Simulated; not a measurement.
## Run report: Ge3H, single-point calculation

System: Ge3H (8 atoms in the cell).
Method: DFT, PBE, plane waves, PAW, spin-polarised.

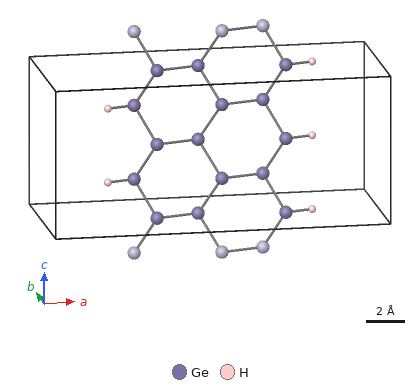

The structure (ball-and-stick view of the 2 repeat of the cell, with the vacuum cut short, seen slightly off an axis; neighbours outside the cell are drawn fainter). An atom can appear more than once, as a periodic image. Near neighbours in the periodic cell (some may lie outside the picture): Ge has 3 Ge at 2.40 to 2.44 Å; Ge has 2 Ge at 2.40 Å and 1 H at 1.56 Å; H has 1 Ge at 1.56 Å.

**The input**
```yaml
crystal:
  lattice:
    - [20.1, 0.0, 0.0]
    - [0.0, 10.0, 0.0]
    - [0.0, 0.0, 4.0373007541]
  atoms:
    - { symbol: Ge, position: [0.3548172119, 0.4652333923, 0.0] }
    - { symbol: Ge, position: [0.5288275642, 0.4657712491, 0.5] }
    - { symbol: Ge, position: [0.7006013441, 0.4666446236, 0.0], spin: -1.0 }
    - { symbol: Ge, position: [0.2993986446, 0.5333554847, 0.5], spin: 1.0 }
    - { symbol: Ge, position: [0.4711724409, 0.5342287369, 0.0] }
    - { symbol: Ge, position: [0.6451827794, 0.5347666324, 0.5] }
    - { symbol: H, position: [0.7751862669, 0.5115295276, 0.0] }
    - { symbol: H, position: [0.2248137481, 0.4884703533, 0.5] }
kpoints:
  mp_grid: { grid: [1, 1, 22] }
hamiltonian:
  xc: pbe
scf:
  occupations: { method: gaussian, width: 0.05 }
  convergence: { dr2_threshold: 1.0e-09 }
output:
  forces: true
  eigenvalues: true
  stress: true
magnetization:
  spin_polarized: true
```

Launch command:
```bash
dft run input.yaml --threads 4 --pin off --max-ram 11264MiB --backend cpu --events-out ev --progress --plain --runs-dir out
```

**What the program printed**
```
Warning: output.stress: scf.convergence.dr2_threshold = 1e-9 eV is looser than the 8e-10 eV advised for a printed stress (1e-10 eV for each atom of the cell: 8). What an SCF threshold leaves in a stress goes as its square root, and in the free energy as the threshold itself, and one threshold admits the most on a small cell: of the crystals measured, under no hybrid functional and no lock of the moments, on runs that ended without the residual-converged pass, on stresses that held no estimate of that error, the worst erred by over 100 MPa in a component at 1e-7 eV an atom and by under 5 at 1e-10. Set scf.convergence.dr2_threshold to 8e-10 eV or tighter. The threshold is an SCF's pass mark: one that does not reach it within its budget of iterations ends unconverged, or closes short of it on a stop that the run arms, and scf.convergence.dr2_threshold's page says what that costs each kind of run
Engine: dft, x86_64-unknown-linux-gnu
Pseudopotentials: kind: paw
Pseudopotential: Ge, paw, valence charge 14, recommended cutoff 420 eV (normal), Ge.paw
Pseudopotential: H, paw, valence charge 1, recommended cutoff 420 eV (normal), H.paw
Functional definition: PBE
  parameter kappa = 0.804
  parameter beta = 0.06672455060314922
  exchange = pbe_x(kappa = kappa, mu = beta*pi^2/3)
  correlation = pbe_c(beta = beta)
Crystal: 8 atoms, lattice volume = 811.497 Å³
Basis set: ecut = 420 eV, 15871 PW (Γ), exchange–correlation on 270×144×54 points (8 copies of the dense FFT grid, shifted against one another)
Bands: 53, of which v1, the nominal top of the filled ones, is band 43 counted from 1 (42 counted from 0)
Symmetry: 2 space group operations
Space group: Pm (ITA 6), of the structure as read, at distance tolerance 9.3e-5 Å
Magnetic group: BNS 11.52 (UNI 59), of the structure as read, at distance tolerance 9.3e-5 Å
k-points: 12 of 22
Non-local potential: Ge, projectors of the file, l = 0: 2, l = 1: 2, l = 2: 3, l = 3: 1
Non-local potential: H, projectors of the file, l = 0: 2, l = 1: 1
PAW form: soft (Blöchl's): semilocal exchange-correlation on the pseudo side does not see the compensation charge
PAW one-centre angular grid: Ge, 590 points (default); XC on 64 Gauss nodes
PAW one-centre angular grid: H, 110 points (default); XC on 64 Gauss nodes
Initial density: superposition of atomic densities (neutral atoms: chi_scale 0, normalization atom)
Starting moments: Σ|m| = 2 μB on 2 of 8 sites
Starting magnetic order: antiferromagnet; an inversion exchanges its spin sublattices: spin-degenerate at every k-point
Initial wavefunctions: pseudopotential atomic-orbital guess
Functional: x = pbe(κ = 0.804, μ = 0.2195149727645171), c = pbe(β = 0.06672455060314922)
SCF iter   1: F=—  HF=-25798.365410 eV  |F-HF|=—  |Δ(HF+E_count)|=         —  Δρ=2.47e-2 (↑2.47e-2 ↓2.47e-2)  dr2=2.96e0  dr2_m=3.86e0  M=-0.000 μB ∫|m|=0.501 μB  β_m=0.30  ethr=3.10e-3  ⟨swp⟩=8.9  Hψ=5146  notcnv=0  defer=5
preconditioner: auto → Resta (q_TF=auto, 1.877 Å⁻¹)  ε∞=1.6  [insulator: Δε(μ)=0.192 eV  Ē_g=8.296 eV  σ=0.050 eV  W_gap=0.99  n_scr=86 (ndim 8)  ℏωp=6.6 eV  f_vac=0.694  D(μ)=0.11/eV (n_scr^D=0)  ε∞_Penn≈1.6  vacuum switching on, ρ_ref=5.0e-3 e/Å³]
spin=Collinear: Resta preconditioning applied to the charge; magnetization (m = ρ↑ − ρ↓) channel mixes plain (no charge-response kernel on spin).
SCF iter   2: F=—  HF=-25798.001069 eV  |F-HF|=—  |Δ(HF+E_count)|=   3.64e-1  Δρ=1.72e-2 (↑1.72e-2 ↓1.72e-2)  dr2=1.33e0  dr2_m=1.92e0  M=0.000 μB ∫|m|=0.515 μB  β_m=0.30  ethr=3.10e-3  ⟨swp⟩=1.8  Hψ=1508  notcnv=0  defer=90
SCF iter   3: F=—  HF=-25797.690571 eV  |F-HF|=—  |Δ(HF+E_count)|=   3.10e-1  Δρ=1.14e-2 (↑1.14e-2 ↓1.14e-2)  dr2=4.27e-2  dr2_m=9.50e-1  M=-0.000 μB ∫|m|=0.528 μB  β_m=0.30  ethr=1.55e-3  ⟨swp⟩=3.0  Hψ=1724  notcnv=0  defer=106
SCF iter   4: F=—  HF=-25797.735232 eV  |F-HF|=—  |Δ(HF+E_count)|=   4.47e-2  Δρ=8.00e-3 (↑8.00e-3 ↓8.00e-3)  dr2=1.38e-2  dr2_m=4.73e-1  M=0.000 μB ∫|m|=0.545 μB  β_m=0.30  ethr=4.96e-5  ⟨swp⟩=2.2  Hψ=1608  notcnv=0  defer=110
SCF iter   5: F=—  HF=-25797.762881 eV  |F-HF|=—  |Δ(HF+E_count)|=   2.76e-2  Δρ=5.63e-3 (↑5.63e-3 ↓5.63e-3)  dr2=1.89e-3  dr2_m=2.35e-1  M=-0.000 μB ∫|m|=0.559 μB  β_m=0.30  ethr=1.61e-5  ⟨swp⟩=2.0  Hψ=1532  notcnv=0  defer=110
SCF iter   6: F=—  HF=-25797.776053 eV  |F-HF|=—  |Δ(HF+E_count)|=   1.32e-2  Δρ=3.96e-3 (↑3.96e-3 ↓3.96e-3)  dr2=3.67e-4  dr2_m=1.17e-1  M=0.000 μB ∫|m|=0.574 μB  β_m=0.30  ethr=2.19e-6  ⟨swp⟩=2.0  Hψ=1691  notcnv=0  defer=110
Mixer restart at iter 6: flushing history
spin-set hold released at iteration 6 (site moments contracting): the magnetisation degrees of freedom join the quasi-Newton model from the next iteration; the mixer history was flushed
SCF iter   7: F=—  HF=-25797.782094 eV  |F-HF|=—  |Δ(HF+E_count)|=   6.04e-3  Δρ=2.80e-3 (↑2.80e-3 ↓2.80e-3)  dr2=1.79e-4  dr2_m=5.81e-2  M=-0.000 μB ∫|m|=0.589 μB  β_m=0.65  ethr=4.27e-7  ⟨swp⟩=2.0  Hψ=2196  notcnv=0  defer=110
SCF iter   8: F=—  HF=-25797.789376 eV  |F-HF|=—  |Δ(HF+E_count)|=   7.28e-3  Δρ=1.47e-4 (↑7.52e-5 ↓1.47e-4)  dr2=2.45e-3  dr2_m=6.14e-5  M=0.000 μB ∫|m|=0.645 μB  β_m=0.48  ethr=2.08e-7  ⟨swp⟩=3.0  Hψ=2480  notcnv=0  defer=110
SCF iter   9: F=—  HF=-25797.789141 eV  |F-HF|=—  |Δ(HF+E_count)|=   2.35e-4  Δρ=1.10e-4 (↑1.10e-4 ↓7.36e-5)  dr2=4.09e-4  dr2_m=5.89e-5  M=-0.000 μB ∫|m|=0.647 μB  β_m=0.44  ethr=2.08e-7  ⟨swp⟩=2.0  Hψ=1473  notcnv=0  defer=110
SCF iter  10: F=—  HF=-25797.789232 eV  |F-HF|=—  |Δ(HF+E_count)|=   9.18e-5  Δρ=7.55e-5 (↑7.55e-5 ↓7.12e-5)  dr2=3.00e-5  dr2_m=3.93e-5  M=-0.000 μB ∫|m|=0.657 μB  β_m=0.66  ethr=2.08e-7  ⟨swp⟩=2.0  Hψ=1345  notcnv=0  defer=110
SCF iter  11: F=—  HF=-25797.789403 eV  |F-HF|=—  |Δ(HF+E_count)|=   1.70e-4  Δρ=5.94e-5 (↑5.94e-5 ↓4.96e-5)  dr2=1.25e-4  dr2_m=1.97e-5  M=-0.000 μB ∫|m|=0.670 μB  β_m=0.66  ethr=3.49e-8  ⟨swp⟩=2.8  Hψ=2396  notcnv=0  defer=110
SCF iter  12: F=—  HF=-25797.789502 eV  |F-HF|=—  |Δ(HF+E_count)|=   9.98e-5  Δρ=2.03e-5 (↑2.03e-5 ↓1.99e-5)  dr2=1.78e-6  dr2_m=2.93e-6  M=-0.000 μB ∫|m|=0.690 μB  β_m=0.83  ethr=3.49e-8  ⟨swp⟩=3.8  Hψ=2845  notcnv=0  defer=110
SCF iter  13: F=—  HF=-25797.789607 eV  |F-HF|=—  |Δ(HF+E_count)|=   1.04e-4  Δρ=6.95e-6 (↑6.95e-6 ↓5.89e-6)  dr2=1.71e-6  dr2_m=1.45e-7  M=0.000 μB ∫|m|=0.700 μB  β_m=0.65  ethr=2.07e-9  ⟨swp⟩=3.0  Hψ=2605  notcnv=0  defer=112
SCF iter  14: F=—  HF=-25797.789607 eV  |F-HF|=—  |Δ(HF+E_count)|=   1.97e-8  Δρ=1.99e-6 (↑1.90e-6 ↓1.99e-6)  dr2=3.03e-8  dr2_m=2.53e-8  M=0.000 μB ∫|m|=0.702 μB  β_m=0.66  ethr=1.98e-9  ⟨swp⟩=2.0  Hψ=2192  notcnv=0  defer=112
SCF iter  15: F=—  HF=-25797.789607 eV  |F-HF|=—  |Δ(HF+E_count)|=   5.06e-8  Δρ=1.06e-6 (↑1.06e-6 ↓1.02e-6)  dr2=7.99e-9  dr2_m=7.43e-9  M=0.000 μB ∫|m|=0.703 μB  β_m=0.71  ethr=3.52e-11  ⟨swp⟩=2.5  Hψ=2204  notcnv=0  defer=112
SCF iter  16: F=—  HF=-25797.789607 eV  |F-HF|=—  |Δ(HF+E_count)|=   2.13e-8  Δρ=4.93e-7 (↑4.91e-7 ↓4.93e-7)  dr2=3.55e-9  dr2_m=1.59e-9  M=0.000 μB ∫|m|=0.703 μB  β_m=0.70  ethr=9.29e-12  ⟨swp⟩=2.5  Hψ=2215  notcnv=0  defer=112
SCF iter  17: F=—  HF=-25797.789607 eV  |F-HF|=—  |Δ(HF+E_count)|=   4.53e-9  Δρ=2.55e-7 (↑2.39e-7 ↓2.55e-7)  dr2=2.10e-9  dr2_m=3.34e-10  M=-0.000 μB ∫|m|=0.703 μB  β_m=0.61  ethr=4.12e-12  ⟨swp⟩=2.6  Hψ=2334  notcnv=0  defer=112
SCF iter  18: F=-25797.789607 eV  HF=-25797.789607 eV  |F-HF|=3.17e-10  |Δ(HF+E_count)|=  6.69e-10  Δρ=8.58e-8 (↑8.58e-8 ↓8.31e-8)  dr2=4.60e-10  dr2_m=4.33e-11  M=0.000 μB ∫|m|=0.703 μB  ethr=1.16e-12  ⟨swp⟩=15.1  Hψ=6004  notcnv=0
SCF 1 converged in 18 iterations: F = -25797.789607 eV  dr2 = 4.60e-10
  greatest PAW one-centre occupation: 0.998 electrons in one spin orbital (limit 2), on the Ge atom at site 3 (counted from 0), in its partial waves of l = 2
```

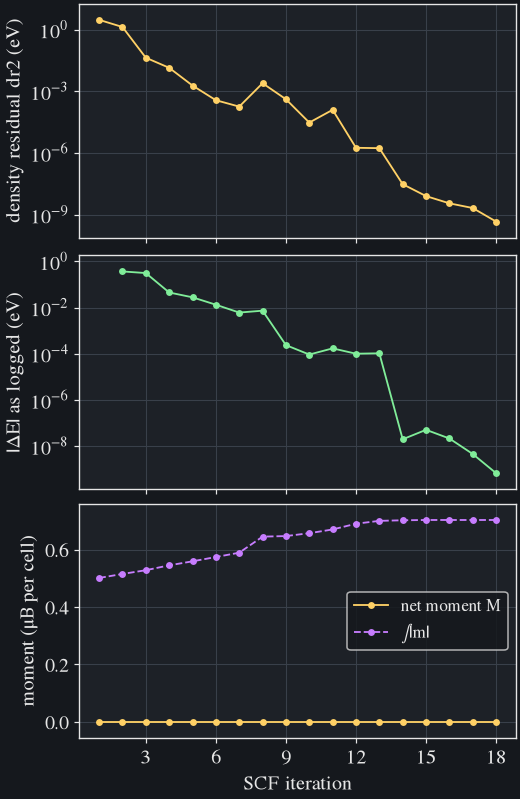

Convergence of the self-consistent field: density residual dr2, size of the energy change and magnetic moment against the SCF iteration. The residual falls unevenly and jumps up by a factor of two or more 2 times on the way down. The net moment stays at 0.0 μB per cell.

```
SCF converged after 18 iterations
Magnetization: 0.0000 μB (43.0000 up, 43.0000 down)
Absolute magnetization: 0.7061 μB (∫|ρ↑−ρ↓|, with the PAW one-centre terms)
Spin contamination: 0.2196 ħ² per cell (⟨S²⟩ above its minimum at these occupations)
Per-site moments (μB) at R_I (Å): [(-0.010137764002222136, 0.9917012965208504), (-0.01711112602628027, 1.000817757153148), (-0.014398013767651836, 0.6455245457589252), (0.014398022040502632, 0.6455246059073578), (0.017111078832842058, 1.000817757153148), (0.01013775258745811, 0.9917011888176819), (-0.004647962444900978, 0.6455245457589252), (0.004647992110510491, 0.6455246059073578)]
Free energy (F): -25797.789607 eV
Harris-Foulkes:  -25797.789607 eV  (|F-HF|=3.17e-10)
Internal energy: -25797.789606 eV  (E = F + TS)
E sigma→0 (E₀):  -25797.789606 eV
Entropy (-TS):   -0.000000 eV (-0.000 meV/atom)
Fermi energy:    -2.393686 eV
--- Per-component energies (eV) ---
  E_band       = -1787.996849
  E_kinetic    = 686.088210
  E_local      = -41763.478552  (includes V_loc(G=0)·N_el)
  E_nonlocal   = 2507.780720
  E_hartree    = 19525.021601
  E_xc         = -465.196285
  E_vxc        = -401.834222  (∫ρ·V_xc dr)
  E_paw        = -12113.426318  (= ΣΔE_a)
  E_vpaw       = -1866.595200  (= ΣTr[D̂ρ^β])
  E_aug_tail   = -0.000548  (compensation charges beyond the density's cutoff)
  E_ewald      = 5825.421566
  E_smearing   = -0.000000  (= −TS)
  E_closure    = 0.000000  (closes the sum)
  Σ components = -25797.789607   (vs F -25797.789607, Δ=0.00e0)
--- Forces (eV/Å), atoms counted from 1 ---
  atom   1  Ge    -0.00402547     0.00731755     0.00000000
  atom   2  Ge    -0.00466228     0.00938824     0.00000000
  atom   3  Ge    -0.00266501     0.00618448     0.00000000
  atom   4  Ge     0.00266818    -0.00619043     0.00000000
  atom   5  Ge     0.00466534    -0.00938711     0.00000000
  atom   6  Ge     0.00402296    -0.00731234     0.00000000
  atom   7  H     -0.00437302    -0.00090272     0.00000000
  atom   8  H      0.00437067     0.00090593     0.00000000
  max |Σ_I F_I| component: 3.59e-6 eV/Å
--- Stress (GPa, compression-positive) ---
       -0.010254       0.001554       0.000000
        0.001554       0.007756       0.000000
        0.000000       0.000000      -0.022831
  P = ⅓ Tr σ = -0.0084 GPa (-0.084 kbar)
--- Band table (eV; the first three rows and the last of 24) ---
  k-point 0 ↑: bands = ["-26.8337", "-26.8263", "-26.8150", "-26.8125", "-26.8092", "-26.7967", "-26.7858", "-26.7637", "-26.7478", "-26.7434", "-26.7331", "-26.7278", "-26.7193", "-26.7172", "-26.6915", "-26.6690", "-26.6418", "-26.6284", "-26.6076", "-26.6075", "-26.5909", "-26.5747", "-26.5728", "-26.5701", "-26.5518", "-26.5240", "-26.5161", "-26.5140", "-26.5001", "-26.4867", "-13.4223", "-12.9289", "-12.1124", "-9.4078", "-8.2538", "-6.5709", "-5.0152", "-4.6815", "-4.1588", "-3.7800", "-3.7055", "-3.6929", "-3.0825", "-1.1333", "-1.0193", "-0.7552", "-0.4605", "-0.1209", "0.0097", "1.3284", "1.5657", "1.7243", "2.1402"]
  k-point 1 ↑: bands = ["-26.8350", "-26.8276", "-26.8153", "-26.8130", "-26.8093", "-26.7970", "-26.7861", "-26.7641", "-26.7473", "-26.7431", "-26.7315", "-26.7286", "-26.7168", "-26.7157", "-26.6909", "-26.6686", "-26.6416", "-26.6288", "-26.6092", "-26.6071", "-26.5916", "-26.5796", "-26.5712", "-26.5698", "-26.5522", "-26.5243", "-26.5180", "-26.5133", "-26.4980", "-26.4837", "-13.4053", "-12.9121", "-12.0954", "-9.4170", "-8.2658", "-6.5953", "-5.0131", "-4.6987", "-4.3041", "-3.8723", "-3.7136", "-3.6287", "-3.2462", "-1.1291", "-0.8311", "-0.6176", "-0.3095", "-0.1002", "0.0191", "1.3564", "1.5069", "1.7371", "1.9822"]
  k-point 2 ↑: bands = ["-26.8383", "-26.8308", "-26.8173", "-26.8133", "-26.8097", "-26.7979", "-26.7870", "-26.7658", "-26.7463", "-26.7404", "-26.7312", "-26.7257", "-26.7144", "-26.7084", "-26.6892", "-26.6674", "-26.6410", "-26.6298", "-26.6121", "-26.6077", "-26.5934", "-26.5866", "-26.5735", "-26.5689", "-26.5541", "-26.5250", "-26.5200", "-26.5115", "-26.4930", "-26.4769", "-13.3545", "-12.8618", "-12.0442", "-9.4469", "-8.3047", "-6.6741", "-5.0268", "-4.7823", "-4.5818", "-4.0671", "-3.6668", "-3.6296", "-3.5494", "-1.1383", "-0.4287", "-0.3639", "-0.0166", "0.0745", "0.1475", "1.3225", "1.4278", "1.8010", "1.9226"]
  k-point 11 ↓: bands = ["-26.8452", "-26.8385", "-26.8318", "-26.8257", "-26.8217", "-26.8195", "-26.8072", "-26.8057", "-26.7330", "-26.7267", "-26.7265", "-26.7240", "-26.6710", "-26.6620", "-26.6541", "-26.6385", "-26.6375", "-26.6342", "-26.6327", "-26.6236", "-26.6180", "-26.6154", "-26.6086", "-26.5942", "-26.5308", "-26.5300", "-26.4956", "-26.4900", "-26.4575", "-26.4559", "-11.6099", "-11.6031", "-11.0625", "-10.9249", "-9.5265", "-9.5158", "-6.0606", "-6.0099", "-4.7951", "-4.7915", "-3.3708", "-3.3550", "-2.6029", "-2.2418", "-1.4520", "-1.4387", "0.1283", "0.1398", "1.9052", "1.9283", "2.8741", "2.9167", "3.0206"]
```

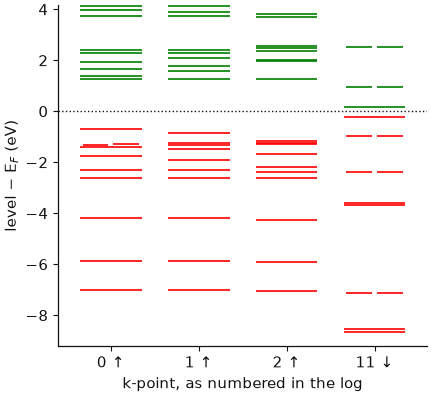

Kohn–Sham levels near the Fermi level (dotted) at the few k-points that the log prints; levels within 0.02 eV of each other stand side by side. Among these points the highest filled and lowest empty levels are 0.36 eV apart; the gap on the full mesh, 0.31 eV, has an edge at a point that isn't printed.

**Summary**

```csv
quantity,value
outcome,converged
electrons treated,86
free energy,−25797.7896 eV
Fermi energy,−2.394 eV
gap on the k-point mesh,0.31 eV
net moment of the cell,0.00 μB
integrated absolute moment,0.71 μB
largest force (length of the vector),0.010 eV/Å
hardware,"4 threads of AMD EPYC (Zen 3), 189 GiB of memory available, shared host"
wall time,92 s (CPU time 5.6 min)
peak memory,1.6 GiB
```

**Remarks**

Settings chosen away from the usual ones: scf.convergence.dr2_threshold set to 1e-09; basis.ecutwfc removed. The program warns: the SCF threshold is looser than advised for the printed stress.
